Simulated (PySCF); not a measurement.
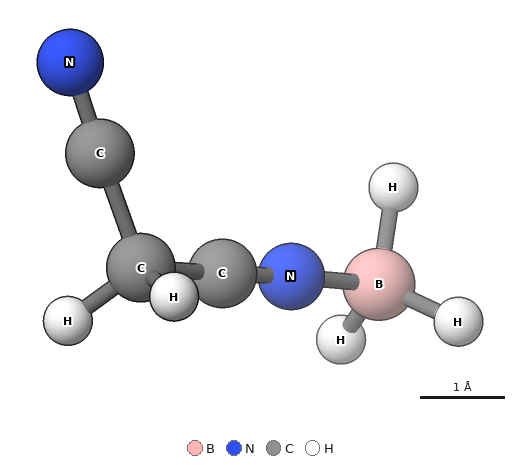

The structure as given in the input (ball-and-stick view, seen at a tilt). Bond lengths as drawn: B–H 1.18 to 1.21 Å, B–N 1.48 Å, C–C 1.39 to 1.46 Å, C–H 1.10 to 1.12 Å and C–N 1.15 to 1.17 Å.

Geometry relaxation of C3H5BN2

C3H5BN2, SMILES [BH3-][N+]#CCC#N, computed with PBE0-D3(BJ)/def2-SVP geometry optimisation, gas phase (PySCF 2.14.0).

It belongs to a series of runs on one base structure; here: H on C replaced by CN.

Input:
```
{"job": {"xc": "PBE0", "basis": "def2-SVP", "d3": "d3bj", "grid": 1, "shake": 0.01, "kind": "geom"}, "charge": 0, "multiplicity": 1}
B      2.336450    -0.048380     0.154380
N      0.865550    -0.158760     0.037390
C     -0.290910    -0.281880    -0.046860
C     -1.671140    -0.402580    -0.144420
C     -2.285340     0.847580    -0.583380
N     -2.741210     1.848070    -0.915300
H      2.589660    -0.316200     1.275130
H      2.787820    -0.773100    -0.654600
H      2.547310     1.122990    -0.082050
H     -2.129180    -0.677640     0.844700
H     -1.970910    -1.185940    -0.860720
```

The first line tells a small driver script what to run in PySCF; the rest is the geometry in Å.

Launch command:
```bash
OMP_NUM_THREADS=1 python <driver script> task.json out
```

Output:
```
step   0  E = -251.11970790  max force = 0.089257
step   1  E = -251.12581503  max force = 0.014024
step   2  E = -251.12654512  max force = 0.007393
step   3  E = -251.12706592  max force = 0.003933
step   4  E = -251.12714243  max force = 0.002469
step   5  E = -251.12716195  max force = 0.000565
step   6  E = -251.12716436  max force = 0.000240
optimisation converged
```

Trajectory as extended XYZ (Å, eV, eV/Å), 7 frames, from step=0 to step=6:
```
11
Properties=species:S:1:pos:R:3:forces:R:3 step=0 energy=-6833.31531
B     2.3365   -0.0484    0.1544   -0.0999   0.9602  -0.1033
N     0.8656   -0.1588    0.0374   -2.7888  -0.5175  -0.1731
C    -0.2909   -0.2819   -0.0469    4.5898   0.3082   0.3606
C    -1.6711   -0.4026   -0.1444   -3.0496  -0.1648   0.2678
C    -2.2853    0.8476   -0.5834    0.2382  -0.4447   0.2282
N    -2.7412    1.8481   -0.9153   -0.4031   0.7279  -0.2791
H     2.5897   -0.3162    1.2751    0.3148  -0.3014   0.9561
H     2.7878   -0.7731   -0.6546    0.5085  -0.6886  -0.7173
H     2.5473    1.1230   -0.0820    0.2186   0.2545  -0.0794
H    -2.1292   -0.6776    0.8447    0.3374   0.0404  -0.4884
H    -1.9709   -1.1859   -0.8607    0.1341  -0.1743   0.0277
11
Properties=species:S:1:pos:R:3:forces:R:3 step=1 energy=-6833.48149
B     2.3773   -0.1581    0.1714    0.2529  -0.1876   0.0538
N     0.8732   -0.2619    0.0442    0.1147   0.5864  -0.0621
C    -0.2673   -0.1829   -0.0655   -0.7212  -0.4573  -0.0244
C    -1.7300   -0.2816   -0.1627    0.4733   0.0920   0.0172
C    -2.3715    0.9562   -0.5925    0.0630   0.0752   0.0148
N    -2.8776    1.9383   -0.9280   -0.0544   0.0157  -0.0198
H     2.6389   -0.4619    1.3275    0.0158  -0.0540  -0.0302
H     2.8474   -0.9220   -0.6613    0.0077  -0.0073   0.0549
H     2.6336    1.0125   -0.0645   -0.0232   0.0384  -0.0309
H    -2.1136   -0.5766    0.8262   -0.0897  -0.0331   0.0542
H    -1.9740   -1.0888   -0.8709   -0.0388  -0.0685  -0.0276
11
Properties=species:S:1:pos:R:3:forces:R:3 step=2 energy=-6833.50136
B     2.3831   -0.1557    0.1717    0.1126  -0.0621   0.0265
N     0.8703   -0.2306    0.0419   -0.1546   0.3802  -0.0613
C    -0.2750   -0.1815   -0.0643   -0.0418  -0.3670   0.0513
C    -1.7294   -0.2858   -0.1614    0.1557   0.0687   0.0063
C    -2.3704    0.9546   -0.5916    0.0237   0.0379  -0.0002
N    -2.8824    1.9335   -0.9285   -0.0223  -0.0111  -0.0034
H     2.6415   -0.4706    1.3250   -0.0168  -0.0281  -0.0134
H     2.8427   -0.9267   -0.6586   -0.0210  -0.0126   0.0146
H     2.6552    1.0129   -0.0649    0.0021   0.0050  -0.0115
H    -2.1247   -0.5826    0.8256   -0.0172  -0.0068  -0.0148
H    -1.9743   -1.0946   -0.8711   -0.0205  -0.0041   0.0059
11
Properties=species:S:1:pos:R:3:forces:R:3 step=3 energy=-6833.51553
B     2.3884   -0.1453    0.1710   -0.0388   0.0565  -0.0055
N     0.8673   -0.1821    0.0400   -0.0230   0.0747  -0.0147
C    -0.2790   -0.1886   -0.0587    0.2022  -0.1366   0.0517
C    -1.7248   -0.2937   -0.1593   -0.1777   0.0490  -0.0307
C    -2.3643    0.9497   -0.5900    0.0072  -0.0156  -0.0020
N    -2.8855    1.9232   -0.9287    0.0030  -0.0141   0.0053
H     2.6310   -0.4806    1.3212   -0.0124   0.0038   0.0119
H     2.8179   -0.9319   -0.6590   -0.0135  -0.0125  -0.0232
H     2.6943    1.0163   -0.0649    0.0197  -0.0324   0.0104
H    -2.1335   -0.5925    0.8224    0.0254   0.0044  -0.0123
H    -1.9753   -1.1013   -0.8701    0.0078   0.0229   0.0091
11
Properties=species:S:1:pos:R:3:forces:R:3 step=4 energy=-6833.51761
B     2.3892   -0.1381    0.1701   -0.0507   0.0286  -0.0067
N     0.8675   -0.1700    0.0405    0.0050   0.0115  -0.0032
C    -0.2785   -0.1978   -0.0551    0.1264  -0.0457   0.0245
C    -1.7257   -0.2981   -0.1586   -0.1270   0.0215  -0.0169
C    -2.3610    0.9470   -0.5894    0.0089  -0.0133   0.0015
N    -2.8822    1.9203   -0.9286    0.0029  -0.0046   0.0025
H     2.6266   -0.4789    1.3199   -0.0013   0.0073   0.0087
H     2.8072   -0.9298   -0.6617   -0.0015  -0.0039  -0.0144
H     2.7085    1.0190   -0.0646    0.0095  -0.0156   0.0066
H    -2.1364   -0.5969    0.8219    0.0179   0.0039  -0.0050
H    -1.9787   -1.1035   -0.8703    0.0099   0.0104   0.0023
11
Properties=species:S:1:pos:R:3:forces:R:3 step=5 energy=-6833.51814
B     2.3877   -0.1325    0.1689   -0.0291  -0.0050  -0.0026
N     0.8672   -0.1689    0.0413    0.0185  -0.0013   0.0010
C    -0.2783   -0.2072   -0.0525    0.0193  -0.0061   0.0035
C    -1.7279   -0.3024   -0.1580   -0.0255   0.0007  -0.0023
C    -2.3568    0.9451   -0.5887    0.0022  -0.0022   0.0013
N    -2.8740    1.9205   -0.9281    0.0012   0.0012   0.0001
H     2.6261   -0.4732    1.3189    0.0030   0.0050   0.0012
H     2.8038   -0.9250   -0.6643    0.0032   0.0028  -0.0017
H     2.7096    1.0230   -0.0655    0.0006   0.0024   0.0005
H    -2.1386   -0.6003    0.8224    0.0034   0.0011  -0.0002
H    -1.9822   -1.1060   -0.8707    0.0033   0.0013  -0.0007
11
Properties=species:S:1:pos:R:3:forces:R:3 step=6 energy=-6833.51821
B     2.3863   -0.1300    0.1682   -0.0104  -0.0091  -0.0005
N     0.8669   -0.1716    0.0419    0.0124   0.0004   0.0005
C    -0.2786   -0.2123   -0.0514   -0.0116  -0.0017  -0.0008
C    -1.7291   -0.3051   -0.1575    0.0098  -0.0016   0.0013
C    -2.3540    0.9442   -0.5881   -0.0023   0.0015   0.0003
N    -2.8678    1.9213   -0.9274    0.0010   0.0010   0.0000
H     2.6275   -0.4685    1.3183    0.0021   0.0028  -0.0009
H     2.8051   -0.9210   -0.6652    0.0023   0.0032   0.0015
H     2.7043    1.0264   -0.0669   -0.0015   0.0047  -0.0010
H    -2.1401   -0.6024    0.8228   -0.0014  -0.0004   0.0005
H    -1.9841   -1.1079   -0.8708   -0.0003  -0.0008  -0.0010
```

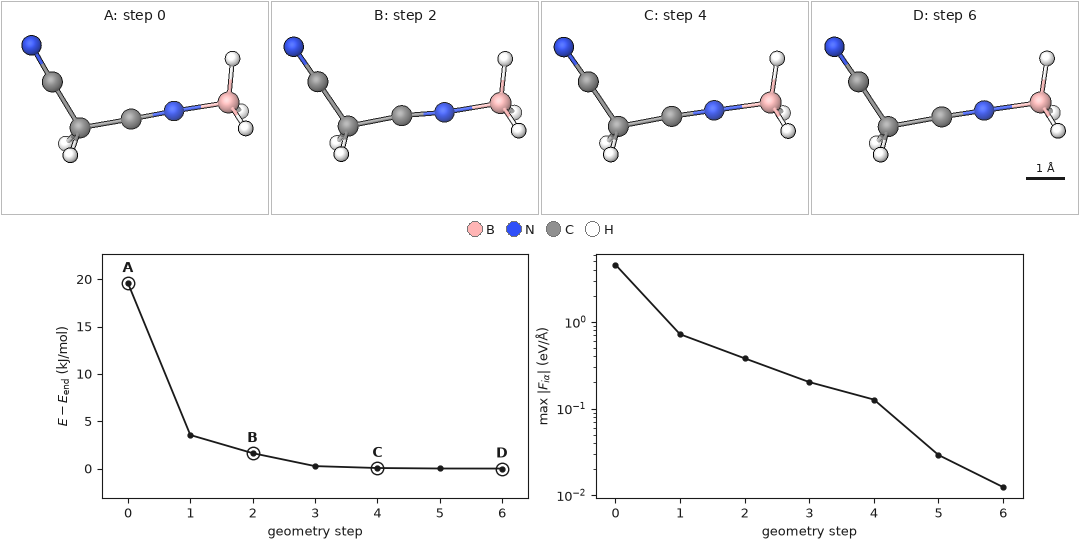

Frames of the relaxation (ball-and-stick view, seen at a tilt) above the curves, on which the letters mark them (steps are counted from 0).

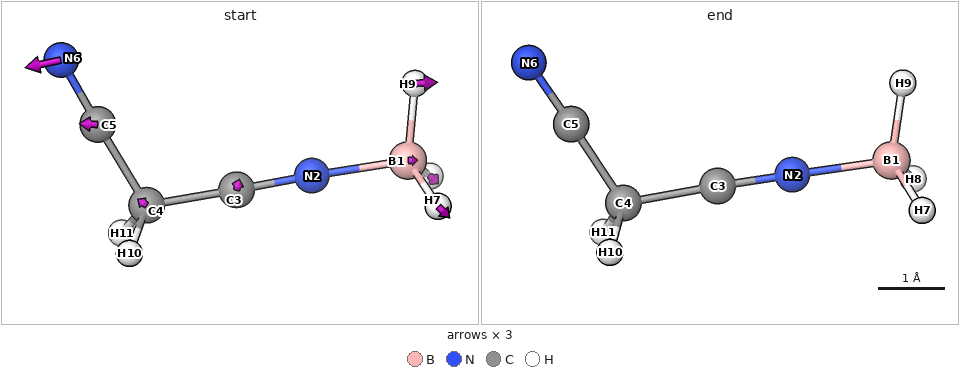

Before (left) and after (right) the relaxation, at one scale (ball-and-stick view, seen at a tilt). The pink arrows give the displacements, magnified 3 times. Over 6 geometry steps the energy falls by 19.6 kJ/mol. Largest force component: 4.6 eV/Å at the start, 0.012 eV/Å at the end. N6 moves most after the best rigid fit: 0.19 Å. By element the largest moves are N 0.19 Å, H 0.12 Å, C 0.10 Å, B 0.05 Å. Distances before and after: C3–C4 1.389 → 1.457 Å, B1–N2 1.480 → 1.525 Å, B1–H7 1.180 → 1.223 Å, C4–H10 1.124 → 1.104 Å. Among the angles that change: C3–C4–H11 112.2° → 108.9°, C3–C4–H10 111.4° → 108.9°, N2–B1–H9 103.3° → 105.6°. (Atoms are counted from 1 in the order of the input.)

Results in brief:

| quantity | value |
| --- | --- |
| outcome | converged |
| total energy | −251.127164 hartree |
| dipole moment | 5.85 D |
| point group | C1 |
| hardware | 1 CPU thread, shared host |
| wall time | 27 s |
| peak memory | 0.43 GiB |

Hardware used: one thread of Arm Neoverse V2. The machine was shared with other jobs.
